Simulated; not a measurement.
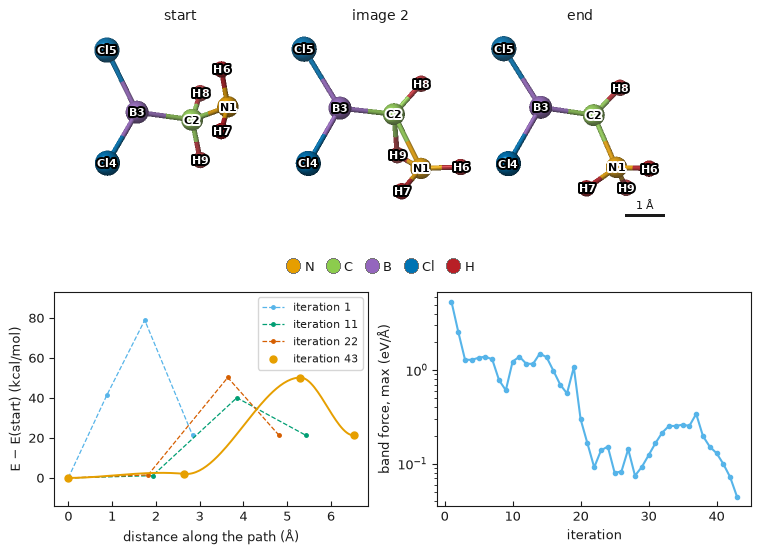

A search for the minimum-energy path of CH4BCl2N by the nudged elastic band. Images are numbered from 0 (start) to 3 (end). The plot follows the band through its iterations. Style: ball-and-stick. Shown at a tilt.

Level of theory: UKS PBE-D4/def2-SVP.

Input file:
```yaml
crystal:
  periodic: [false, false, false]
  atoms:
    - { symbol: "N", position_ang: [-0.994688, 0.16225, 0.841429] }
    - { symbol: C, position_ang: [0.348401, -0.42403, 0.578684] }
    - { symbol: B, position_ang: [0.634895, 0.042227, -0.88947] }
    - { symbol: Cl, position_ang: [0.029158, -0.888315, -2.270967] }
    - { symbol: Cl, position_ang: [1.369647, 1.621806, -1.214276] }
    - { symbol: H, position_ang: [-0.971547, 1.185536, 0.738876] }
    - { symbol: H, position_ang: [-1.683351, -0.18883, 0.1627] }
    - { symbol: H, position_ang: [1.063982, -0.033696, 1.329286] }
    - { symbol: H, position_ang: [0.292103, -1.523248, 0.706837] }
magnetization:
  spin_polarized: true
basis:
  gaussian: { orbitals: def2-SVP }
hamiltonian:
  xc: pbe
  dispersion: d4
neb:
  order_check: false
  images: 2
  f_tol: 0.05
  max_iterations: 60
  climbing: true
  final_atoms:
    - { symbol: "N", position_ang: [-0.76625807, -0.39311639, 0.77214921] }
    - { symbol: C, position_ang: [0.51246813, 0.24928089, 0.41336581] }
    - { symbol: B, position_ang: [0.79426718, 0.38624997, -1.01101707] }
    - { symbol: Cl, position_ang: [-0.48302298, -0.26071085, -2.1863019] }
    - { symbol: Cl, position_ang: [2.2510575, 1.11703169, -1.72852362] }
    - { symbol: H, position_ang: [-1.43631236, 0.20341063, 1.2984794] }
    - { symbol: H, position_ang: [-1.21042714, -0.62014904, -0.15695027] }
    - { symbol: H, position_ang: [1.11457145, 0.55522801, 1.27793074] }
    - { symbol: H, position_ang: [-0.68774371, -1.28352491, 1.3039667] }
  initial_path:
    images:
      - { positions_ang: [[-0.994688, 0.16225, 0.841429], [0.348401, -0.42403, 0.578684], [0.634895, 0.042227, -0.88947], [0.029158, -0.888315, -2.270967], [1.369647, 1.621806, -1.214276], [-0.971547, 1.185536, 0.738876], [-1.683351, -0.18883, 0.1627], [1.063982, -0.033696, 1.329286], [0.292103, -1.523248, 0.706837]] }
      - { positions_ang: [[-0.94242054, -0.04710197, 0.8741878], [0.38749637, -0.3738763, 0.49856275], [0.64028818, 0.140762, -0.98777827], [-0.08559841, -0.65659013, -2.39802434], [1.74702661, 1.54006044, -1.29852175], [-1.10856914, 1.0153558, 0.79402963], [-1.62250863, -0.46809217, 0.21344136], [1.11309664, 0.11272578, 1.21383859], [-0.04021108, -1.30954345, 1.07336323]] }
      - { positions_ang: [[-0.86627723, -0.2322241, 0.85109454], [0.44218541, -0.14943934, 0.44345669], [0.69341224, 0.25543632, -1.02829396], [-0.2563254, -0.44738874, -2.36980264], [2.04083011, 1.37180233, -1.46993763], [-1.26349092, 0.68798068, 0.98056409], [-1.46486734, -0.61186518, 0.10689127], [1.12995979, 0.30903379, 1.19672017], [-0.36682665, -1.22963575, 1.27240647]] }
      - { positions_ang: [[-0.76625807, -0.39311639, 0.77214921], [0.51246813, 0.24928089, 0.41336581], [0.79426718, 0.38624997, -1.01101707], [-0.48302298, -0.26071085, -2.1863019], [2.2510575, 1.11703169, -1.72852362], [-1.43631236, 0.20341063, 1.2984794], [-1.21042714, -0.62014904, -0.15695027], [1.11457145, 0.55522801, 1.27793074], [-0.68774371, -1.28352491, 1.3039667]] }
```

Command:
```bash
dft run input.yaml --threads 2 --pin off --max-ram 3072MiB --backend cpu --events-out ev --progress --plain --runs-dir out
```

How did the profile develop, and is the result final?

The run is converged, with reservations. The band converged in 43 iterations. The largest component of the band force went from 5.4 to 0.045 eV/Å. The climbing image converged on the top of the path. Its curvatures weren't checked. So few images resolve the path coarsely. The first iteration put the highest image at 78.9 kcal/mol. The highest point, image 2, lies 50.2 kcal/mol above the start and 28.9 kcal/mol above the end; the end is at +21.3 kcal/mol relative to the start.

Cost: the PBE-D4/def2-SVP path search behind this (9 atoms in its input) took 1.9 min on 2 threads of Intel Xeon 6975P-C (Granite Rapids), with a peak memory of 0.18 GiB. The host was shared with other jobs. The program was a development build.
